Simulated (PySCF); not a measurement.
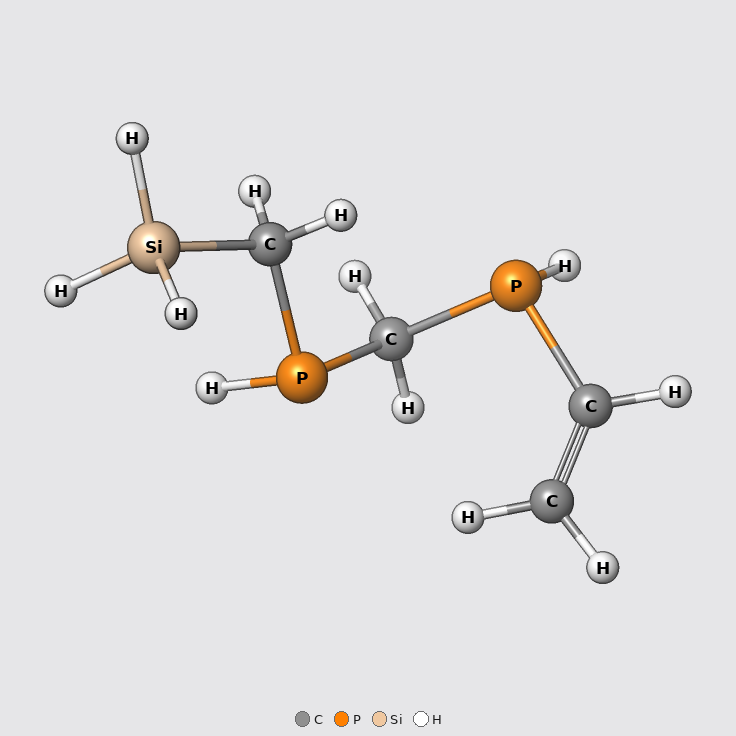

The computed structure is the end point of a GFN2-xTB optimisation. No frequency run is at hand to confirm it as a minimum. Level of theory: ωB97X-D/def2-SVPD, gas phase (PySCF 2.14.0). Excitations: vertical, linear response.

What does the calculation give?

The species is C4H12P2Si (`C=CPCPC[SiH3]`).
- dipole moment: 1.37 D
- HOMO energy (Kohn–Sham orbital): −8.52 eV
- LUMO energy (Kohn–Sham orbital): 1.59 eV
- HOMO–LUMO gap: 10.11 eV
- mean static polarisability: 126.7 bohr³
- lowest vertical singlet excitation: 5.95 eV
- its oscillator strength: 0.005
- brightest of the 8 lowest singlets: 6.10 eV
- its oscillator strength: 0.18

The geometry is semi-empirical. Around P, Si such bond lengths and angles can be off by a tenth of an ångström or more and by several degrees, and values that hang on the shape move with them.

Time and hardware: the TDDFT wB97X-D/def2-SVPD run behind this (19 atoms in its input) took 1.9 min (wall time) on one thread (processor not recorded).
